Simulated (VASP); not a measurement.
# GaAs (F-43m) under biaxial strain in the (110) plane

How do the elastic response and the band edges of GaAs follow biaxial strain in the (110) plane?

Method: LDA; plane waves and PAW (Ga_d, As), in the first sound run; inputs show where later runs differ, in VASP 6.6.1.

### Step 1. The starting structure

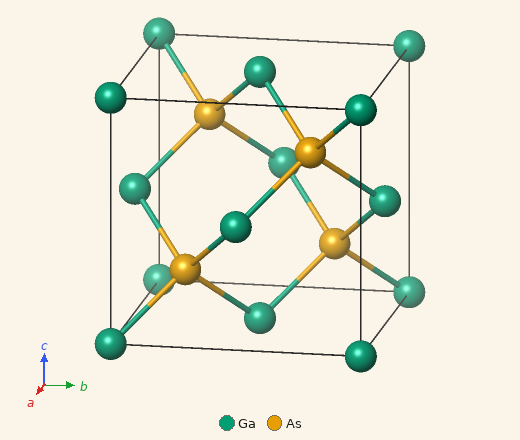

The starting structure, seen slightly off an axis (gallium teal, arsenic orange). This picture shows the conventional cell, with its axes. Bonds to atoms that aren't drawn are left out. Some periodic images of atoms are drawn too.

As a file:

```cif
data_structure
_symmetry_space_group_name_H-M 'P 1'
_symmetry_Int_Tables_number 1
_cell_length_a 3.9973
_cell_length_b 3.9973
_cell_length_c 3.9973
_cell_angle_alpha 60.000
_cell_angle_beta 60.000
_cell_angle_gamma 60.000
_cell_volume 45.16
loop_
_atom_site_label
_atom_site_type_symbol
_atom_site_fract_x
_atom_site_fract_y
_atom_site_fract_z
_atom_site_occupancy
Ga1 Ga 0.00000 0.00000 0.00000 1
As2 As 0.25000 0.25000 0.25000 1
```

### Step 2. Relax the crystal, LDA

The series starts from the cell that this level prefers, so that zero strain is near zero stress.

This step took 2 runs in a row; the last is shown.

Level: LDA; plane waves and PAW (Ga_d, As).

Input file INCAR:

```
SYSTEM = GaAs
PREC = Accurate
ENCUT = 450
EDIFF = 1E-07
NELM = 120
ISMEAR = 0
SIGMA = 0.02
LREAL = .FALSE.
ALGO = Normal
GGA = CA
NBANDS = 15
LORBIT = 11
LWAVE = .FALSE.
LCHARG = .FALSE.
KPAR = 8
IBRION = 2
NSW = 40
ISIF = 3
EDIFFG = -0.005
POTIM = 0.4
```

Input file POSCAR:

```
GaAs
1.0
    0.0000000000      2.8045104127      2.8045104127
    2.8045104127      0.0000000000      2.8045104127
    2.8045104127      2.8045104127      0.0000000000
Ga As
1 1
Direct
    0.0000000000      0.0000000000      0.0000000000
    0.2500000000      0.2500000000      0.2500000000
```

Input file KPOINTS:

```
Automatic mesh
0
Gamma
9 9 9
0 0 0
```

Potentials, in the order of the species: Ga_d and As (LDA family, release 64).

On the command line:

```sh
$ mpirun -np 8 vasp_std
```

What it wrote:

```text
[banner, memory and clock lines left out]
running    8 mpi-ranks, on    1 nodes
[...]
|                                                                             |
|           W    W    AA    RRRRR   N    N  II  N    N   GGGG   !!!           |
|           W    W   A  A   R    R  NN   N  II  NN   N  G    G  !!!           |
|           W    W  A    A  R    R  N N  N  II  N N  N  G       !!!           |
|           W WW W  AAAAAA  RRRRR   N  N N  II  N  N N  G  GGG   !            |
|           WW  WW  A    A  R   R   N   NN  II  N   NN  G    G                |
|           W    W  A    A  R    R  N    N  II  N    N   GGGG   !!!           |
|                                                                             |
|     For optimal performance we recommend to set                             |
|       NCORE = 2 up to number-of-cores-per-socket                            |
|     NCORE specifies how many cores store one orbital (NPAR=cpu/NCORE).      |
|     This setting can greatly improve the performance of VASP for DFT.       |
[...]
|     Unfortunately you need to use the default for GW and RPA                |
|     calculations (for HF NCORE is supported but not extensively tested      |
|     yet).                                                                   |
|                                                                             |

 LDA part: xc-table for (Slater(with rela. corr.)+CA(PZ))
 , standard interpolation
 POSCAR, INCAR and KPOINTS ok, starting setup
[...]
entering main loop
       N       E                     dE             d eps       ncg     rms          rms(c)
DAV:   1     0.761070724958E+02    0.76107E+02   -0.84383E+03  1082   0.154E+03
DAV:   2    -0.376930621001E+01   -0.79876E+02   -0.76840E+02  1190   0.295E+02
DAV:   3    -0.977836291862E+01   -0.60091E+01   -0.59869E+01  1260   0.662E+01
DAV:   4    -0.987247978721E+01   -0.94117E-01   -0.94097E-01  1279   0.920E+00
[...]
DAV:  11    -0.963942028539E+01   -0.48186E-05   -0.65580E-06  1218   0.396E-02    0.241E-03
DAV:  12    -0.963942017739E+01    0.10800E-06   -0.45001E-07  1295   0.954E-03    0.191E-03
DAV:  13    -0.963942017814E+01   -0.75397E-09   -0.67322E-08   875   0.215E-03
   1 F= -.96394202E+01 E0= -.96394202E+01  d E =-.963942E+01
[...]
reached required accuracy - stopping structural energy minimisation
```

Wall time 2.4 s (8 MPI ranks of Intel Xeon 6975P-C (Granite Rapids), shared host); peak memory 1.2 GiB.

Lines that name or quote the potential files are left out of all logs, and their timing lines are given in words.

OUTCAR, selected parts (step 2):

```text
  Total       -0.0019192     -0.0019192     -0.0019192     -0.0000000     -0.0000000      0.0000000
  in kB       -0.0697000     -0.0697000     -0.0697000     -0.0000000     -0.0000000      0.0000000
  external PRESSURE =      -0.0697000 kB  Pullay stress =       0.0000000 kB

 POSITION                                       TOTAL-FORCE (eV/Angst)
 -----------------------------------------------------------------------------------
      0.00000      0.00000      0.00000         0.000000      0.000000     -0.000000
      1.40226      1.40226      1.40226        -0.000000     -0.000000      0.000000
 -----------------------------------------------------------------------------------
    total drift:                                0.000001      0.000001      0.000001

  FREE ENERGIE OF THE ION-ELECTRON SYSTEM (eV)
  ---------------------------------------------------
  free  energy   TOTEN  =        -9.6394201781 eV

  energy  without entropy=       -9.6394201781  energy(sigma->0) =       -9.63942018

 reached required accuracy - stopping structural energy minimisation

[... 3 further parts left out ...]
[key lines of the parts left out:]
E-fermi :   4.1426
```

Numbers from this step:

```
energy(sigma→0) of the program : -9.6394 eV
stress, compression positive   : -0.01 along [110], -0.01 across it (mean), GPa
volume                         : 44.117 Å³
ionic steps                    : 1
```

### Step 3. Strain along the normal, LDA

One member in full: the plane is strained by -1 %, and the strain along the normal is moved by secant steps until the normal stress is under 0.012 GPa or five steps are spent; the atoms relax at each step.

This step took 2 runs, each at a new trial strain with the atoms of the one before; the last is shown.

Level: LDA; plane waves and PAW (Ga_d, As); cell typed or built by script.

INCAR, as its differences from that of step 2:

```diff
@@ -14,7 +14,7 @@
 LCHARG = .FALSE.
-KPAR = 8
-IBRION = 2
-NSW = 40
-ISIF = 3
-EDIFFG = -0.005
-POTIM = 0.4
+KPAR = 2
+IBRION = 1
+NSW = 25
+ISIF = 2
+EDIFFG = -0.004
+POTIM = 0.3
```

Input file POSCAR:

```
GaAs
1.0
    0.0222132730      2.7986785810      2.7764653090
    2.7986785810      0.0222132730      2.7764653090
    2.8208918540      2.8208918540      0.0000000000
Ga As
1 1
Direct
    0.0011195105      0.0011195105      0.9988804895
    0.2488804895      0.2488804895      0.2511195105
```

KPOINTS is that of step 2.

On the command line:

```sh
$ mpirun -np 2 vasp_std
```

What it wrote:

```text
[banner, memory and clock lines left out]
running    2 mpi-ranks, on    1 nodes
[...]
LDA part: xc-table for (Slater(with rela. corr.)+CA(PZ))
 , standard interpolation
 POSCAR, INCAR and KPOINTS ok, starting setup
[...]
entering main loop
       N       E                     dE             d eps       ncg     rms          rms(c)
DAV:   1     0.784944402261E+02    0.78494E+02   -0.85190E+03  3814   0.154E+03
DAV:   2    -0.372982857944E+01   -0.82224E+02   -0.78714E+02  4261   0.301E+02
DAV:   3    -0.978112582780E+01   -0.60513E+01   -0.60312E+01  4527   0.670E+01
DAV:   4    -0.987308812023E+01   -0.91962E-01   -0.91946E-01  4562   0.927E+00
[...]
DAV:  11    -0.963461576654E+01   -0.47349E-05   -0.67493E-06  4401   0.402E-02    0.260E-03
DAV:  12    -0.963461565095E+01    0.11559E-06   -0.49318E-07  4730   0.101E-02    0.202E-03
DAV:  13    -0.963461565152E+01   -0.56525E-09   -0.67947E-08  3114   0.226E-03
   1 F= -.96346157E+01 E0= -.96346157E+01  d E =-.963462E+01
 BRION: g(F)=  0.238E-05 g(S)=  0.000E+00
[...]
N       E                     dE             d eps       ncg     rms          rms(c)
DAV:   1    -0.963461715887E+01   -0.15079E-05   -0.14825E-04  4345   0.873E-02    0.113E-03
DAV:   2    -0.963461743121E+01   -0.27234E-06   -0.28454E-06  4757   0.147E-02    0.499E-04
DAV:   3    -0.963461743092E+01    0.29149E-09   -0.39446E-08  3165   0.200E-03
   2 F= -.96346174E+01 E0= -.96346174E+01  d E =-.177940E-05
 BRION: g(F)=  0.361E-06 g(S)=  0.000E+00 retain N=  1 mean eig= 1.64
 eig:   1.637
 reached required accuracy - stopping structural energy minimisation
```

It took 19 s on 2 MPI ranks; peak memory 0.36 GiB; 36 s of CPU time.

OUTCAR, selected parts (step 3):

```text
  Total        0.2536620      0.2536620      0.3853055     -0.2565005      0.0000000      0.0000000
  in kB        9.3446937      9.3446937     14.1943271     -9.4492601      0.0000000      0.0000000
  external PRESSURE =      10.9612382 kB  Pullay stress =       0.0000000 kB

 POSITION                                       TOTAL-FORCE (eV/Angst)
 -----------------------------------------------------------------------------------
      2.82089      2.82089      0.00640        -0.000000     -0.000000      0.002496
      1.41045      1.41045      1.38183         0.000000      0.000000     -0.002496
 -----------------------------------------------------------------------------------
    total drift:                                0.000001      0.000001     -0.000125

  FREE ENERGIE OF THE ION-ELECTRON SYSTEM (eV)
  ---------------------------------------------------
  free  energy   TOTEN  =        -9.6346174309 eV

  energy  without entropy=       -9.6346174309  energy(sigma->0) =       -9.63461743

[... 1 part as in an earlier step ...]

[... 3 further parts left out ...]
[key lines of the parts left out:]
E-fermi :   4.3915
```

Read from the output:

| Property | Result |
| --- | --- |
| energy(sigma→0) of the program | -9.6346 eV |
| stress, compression positive | -0.01 along [110], 1.65 across it (mean), GPa |
| ionic steps | 2 |

### Step 4. Band edges, TB-mBJ with spin-orbit coupling

Short lines in KPOINTS_OPT sample the zone centre along and across the axis, for masses, and the other valleys.

Level: TB-mBJ, spin-orbit coupling; plane waves and PAW (Ga_d, As); cell typed or built by script.

Input file INCAR:

```
SYSTEM = GaAs
PREC = Accurate
ENCUT = 450
EDIFF = 1E-06
NELM = 150
ISMEAR = 0
SIGMA = 0.02
LREAL = .FALSE.
ALGO = Normal
METAGGA = MBJ
LASPH = .TRUE.
LNONCOLLINEAR = .TRUE.
MAGMOM = 0 0 0 0 0 0
NBANDS = 28
GGA_COMPAT = .FALSE.
LSORBIT = .TRUE.
LWAVE = .FALSE.
LCHARG = .FALSE.
KPAR = 2
```

Input file POSCAR:

```
GaAs
1.0
    0.0222132730      2.7986785810      2.7764653090
    2.7986785810      0.0222132730      2.7764653090
    2.8208918540      2.8208918540      0.0000000000
Ga As
1 1
Direct
    0.0011529598      0.0011529598      0.9988470402
    0.2488470402      0.2488470402      0.2511529598
```

Input file KPOINTS:

```
Automatic mesh
0
Gamma
7 7 7
0 0 0
```

Input file KPOINTS_OPT:

```
Line mode
6
Line-mode
Reciprocal
  0.00000000   0.00000000   0.00000000
  0.01587309   0.01587309   0.03174619

  0.00000000   0.00000000   0.00000000
 -0.01562311   0.01562311  -0.00000000

  0.31000000   0.31000000   0.00000000
  0.50000000   0.50000000   0.00000000

  0.00000000   0.31000000   0.31000000
  0.00000000   0.50000000   0.50000000

  0.45000000   0.45000000   0.45000000
  0.50000000   0.50000000   0.50000000

  0.45000000   0.00000000   0.00000000
  0.50000000   0.00000000   0.00000000

  0.42500000   0.42500000   0.00000000
  0.42517677   0.44727118   0.02244794

  0.50000000   0.50000000   0.50000000
  0.48437689   0.51562311   0.50000000
```

On the command line:

```sh
$ mpirun -np 2 vasp_ncl
```

What it wrote:

```text
[banner, memory and clock lines left out]
running    2 mpi-ranks, on    1 nodes
[...]
|                                                                             |
|               ----> ADVICE to this user running VASP <----                  |
|                                                                             |
|     You enforced a specific xc type in the INCAR file but a different       |
|     [... a line on the potential file left out ...]
|     I HOPE YOU KNOW WHAT YOU ARE DOING!                                     |
|                                                                             |

 LDA part: xc-table for (None), standard interpolation
 POSCAR, INCAR and KPOINTS ok, starting setup
[...]
entering main loop
       N       E                     dE             d eps       ncg     rms          rms(c)
DAV:   1     0.753073338579E+02    0.75307E+02   -0.78291E+03  6688   0.167E+03
DAV:   2    -0.343613201324E+02   -0.10967E+03   -0.10433E+03  6692   0.392E+02
DAV:   3    -0.478336503399E+02   -0.13472E+02   -0.13289E+02  7452   0.109E+02
DAV:   4    -0.482323143136E+02   -0.39866E+00   -0.39759E+00  7568   0.198E+01
[...]
DAV:  33    -0.464006923621E+02    0.18886E-05   -0.30586E-11  3176   0.584E-05    0.463E-06
DAV:  34    -0.464006908064E+02    0.15557E-05   -0.14997E-11  3164   0.469E-05    0.125E-06
DAV:  35    -0.464006909928E+02   -0.18645E-06   -0.67603E-12  3160   0.296E-05
   1 F= -.46400691E+02 E0= -.46400691E+02  d E =-.322629E-25  mag=     0.0000    -0.0000    -0.0000
 Start KPOINTS_OPT (optional k-point list driver)
k-point batch [1-48\48]
       N       E                     dE             ncg
DAV:   1     0.125803517915E+04   -0.17454E+05     2860
DAV:   2    -0.418085054689E+04   -0.54389E+04     2876
DAV:   3    -0.487138430427E+04   -0.69053E+03     3332
DAV:   4    -0.489159955092E+04   -0.20215E+02     3192
DAV:   5    -0.489197905776E+04   -0.37951E+00     3208
DAV:   6    -0.489199746648E+04   -0.18409E-01     3968
DAV:   7    -0.489199780992E+04   -0.34344E-03     3420
DAV:   8    -0.489199781213E+04   -0.22088E-05     2436
DAV:   9    -0.489199781241E+04   -0.27856E-06     2196
```

Wall time 4.2 min (2 MPI ranks); peak memory 0.92 GiB; 8.3 min of CPU time.

OUTCAR, selected parts (step 4):

```text
  LATTYP: Found a body centered orthorhombic cell.
 ALAT       =     3.9265148940
 B/A-ratio  =     1.0160011169
 C/A-ratio  =     1.4142135629

 Subroutine GETGRP returns: Found  4 space group operations
 (whereof  4 operations were pure point group operations)

The static configuration has the point symmetry C_2v.

 Found    112 irreducible k-points:

   k-points           NKPTS =    112   k-points in BZ     NKDIM =    112   number of bands    NBANDS=     28

   dimension x,y,z NGX =    28 NGY =   28 NGZ =   28
   dimension x,y,z NGXF=    56 NGYF=   56 NGZF=   56

   ENCUT  =  450.0 eV  33.07 Ry    5.75 a.u.   6.82  6.82  6.90*2*pi/ulx,y,z

   NELECT =      18.0000    total number of electrons

 E-fermi :   4.7723

 k-point     1 :       0.0000    0.0000    0.0000
  band No.  band energies     occupation
    ...
     14       4.2581      1.00000
     15       4.5591      1.00000
     16       4.5591      1.00000
     17       4.6332      1.00000
     18       4.6332      1.00000
     19       6.3713      0.00000
     20       6.3713      0.00000
     21       8.5635      0.00000
     22       8.5635      0.00000
     23       8.7293      0.00000
    ...

 k-point     2 :       0.1429   -0.0000    0.0000
  band No.  band energies     occupation
    ...
     14       2.5547      1.00000
     15       4.0545      1.00000
     16       4.0562      1.00000
     17       4.2892      1.00000
     18       4.2913      1.00000
     19       7.0581      0.00000
     20       7.0590      0.00000
     21       9.0389      0.00000
     22       9.0405      0.00000
     23       9.2022      0.00000
    ...

  Total      -86.2582753    -86.2582753    -86.0258388     -0.2818132     -0.0000000     -0.0000000
  in kB    -3177.6818792  -3177.6818792  -3169.1191161    -10.3817615     -0.0000000     -0.0000000
  external PRESSURE =   -3174.8276248 kB  Pullay stress =       0.0000000 kB

 POSITION                                       TOTAL-FORCE (eV/Angst)
 -----------------------------------------------------------------------------------
      2.82089      2.82089      0.00640         0.000000      0.000000     -0.177379
      1.41045      1.41045      1.38183        -0.000000     -0.000000      0.177379
 -----------------------------------------------------------------------------------
    total drift:                                0.000002      0.000002     -0.205634

  FREE ENERGIE OF THE ION-ELECTRON SYSTEM (eV)
  ---------------------------------------------------
  free  energy   TOTEN  =       -46.4006909928 eV

  energy  without entropy=      -46.4006909928  energy(sigma->0) =      -46.40069099

 Spin-Orbit-Coupling matrix elements
 Ion:    1  E_soc:     -0.0114768
 Ion:    2  E_soc:     -0.0224459

[... 1 part as in an earlier step ...]

[... 7 further parts left out ...]
```

### Step 5. Band edges, r2SCAN with spin-orbit coupling

Short lines in KPOINTS_OPT sample the zone centre along and across the axis, for masses, and the other valleys.

Level: r2SCAN, spin-orbit coupling; plane waves and PAW (Ga_d, As); cell typed or built by script.

INCAR, as its differences from that of step 4:

```diff
@@ -4,3 +4,3 @@
 EDIFF = 1E-06
-NELM = 150
+NELM = 100
 ISMEAR = 0
@@ -9,3 +9,3 @@
 ALGO = Normal
-METAGGA = MBJ
+METAGGA = R2SCAN
 LASPH = .TRUE.
```

POSCAR is that of step 4.

KPOINTS is that of step 4.

KPOINTS_OPT is that of step 4.

On the command line:

```sh
$ mpirun -np 2 vasp_ncl
```

What it wrote:

```text
[banner, memory and clock lines left out]
running    2 mpi-ranks, on    1 nodes
[...]
[... a notice as in an earlier step ...]

 LDA part: xc-table for (None), standard interpolation
 POSCAR, INCAR and KPOINTS ok, starting setup
[...]
entering main loop
       N       E                     dE             d eps       ncg     rms          rms(c)
DAV:   1    -0.162723250237E+03   -0.16272E+03   -0.81488E+03  6724   0.174E+03
DAV:   2    -0.278876287435E+03   -0.11615E+03   -0.11059E+03  6696   0.420E+02
DAV:   3    -0.293792922327E+03   -0.14917E+02   -0.14725E+02  7588   0.116E+02
DAV:   4    -0.294244750752E+03   -0.45183E+00   -0.45072E+00  7428   0.217E+01
[...]
DAV:  10    -0.292213723568E+03   -0.10818E-04   -0.23057E-04  7016   0.169E-01    0.396E-02
DAV:  11    -0.292213712233E+03    0.11335E-04   -0.15052E-05  8028   0.373E-02    0.101E-02
DAV:  12    -0.292213712391E+03   -0.15772E-06   -0.53313E-06  6784   0.350E-02
   1 F= -.29221371E+03 E0= -.29221371E+03  d E =-.524487E-32  mag=    -0.0000     0.0000    -0.0000
 Start KPOINTS_OPT (optional k-point list driver)
k-point batch [1-48\48]
       N       E                     dE             ncg
DAV:   1     0.954099517251E+03   -0.17758E+05     2852
DAV:   2    -0.462867542987E+04   -0.55828E+04     2824
DAV:   3    -0.536334228274E+04   -0.73467E+03     3384
DAV:   4    -0.538622274019E+04   -0.22880E+02     3120
DAV:   5    -0.538665170103E+04   -0.42896E+00     3204
DAV:   6    -0.538666992803E+04   -0.18227E-01     3784
DAV:   7    -0.538667031644E+04   -0.38841E-03     3452
DAV:   8    -0.538667032144E+04   -0.50038E-05     2396
DAV:   9    -0.538667032173E+04   -0.28285E-06     2112
```

It took 6.3 min on 2 MPI ranks; peak memory 0.89 GiB.

OUTCAR, selected parts (step 5):

```text
  Total        0.9213826      0.9213826      1.0600223     -0.2786575      0.0000000      0.0000000
  in kB       33.9429537     33.9429537     39.0503262    -10.2655053      0.0000000      0.0000000
  external PRESSURE =      35.6454112 kB  Pullay stress =       0.0000000 kB

 POSITION                                       TOTAL-FORCE (eV/Angst)
 -----------------------------------------------------------------------------------
      2.82089      2.82089      0.00640        -0.000000     -0.000000      0.003387
      1.41045      1.41045      1.38183         0.000000      0.000000     -0.003387
 -----------------------------------------------------------------------------------
    total drift:                               -0.000002     -0.000002     -0.001194

  FREE ENERGIE OF THE ION-ELECTRON SYSTEM (eV)
  ---------------------------------------------------
  free  energy   TOTEN  =      -292.2137123906 eV

  energy  without entropy=     -292.2137123906  energy(sigma->0) =     -292.21371239

[... 2 parts as in an earlier step ...]

[... 1 further part left out ...]
[key lines of the parts left out:]
E-fermi :   4.5277
```

Numbers from this step:

```
energy(sigma→0) of the program : -292.2137 eV
stress, compression positive   : 2.37 along [110], 4.16 across it (mean), GPa
```

The run ends at a pressure of 3.56 GPa, with forces up to 0.0034 eV/Å.

[end of part 1 of 2]

[Lines on the potential files, build, host, timing and source positions are cut from VASP's logs without a mark.]

[Logs are printed without paths, hosts, clocks, repeated set-up lines and the standing remarks that a program may print on its own settings, such as how far it seeks lower states.]

[Hosts, paths, dates, database ids (printed as entryN), source tags and the programs' standing remarks are cut or masked in the printed files.]

[In band tables of VASP the shares of atoms and orbitals are scaled to a sum of 1 inside the atoms' spheres.]
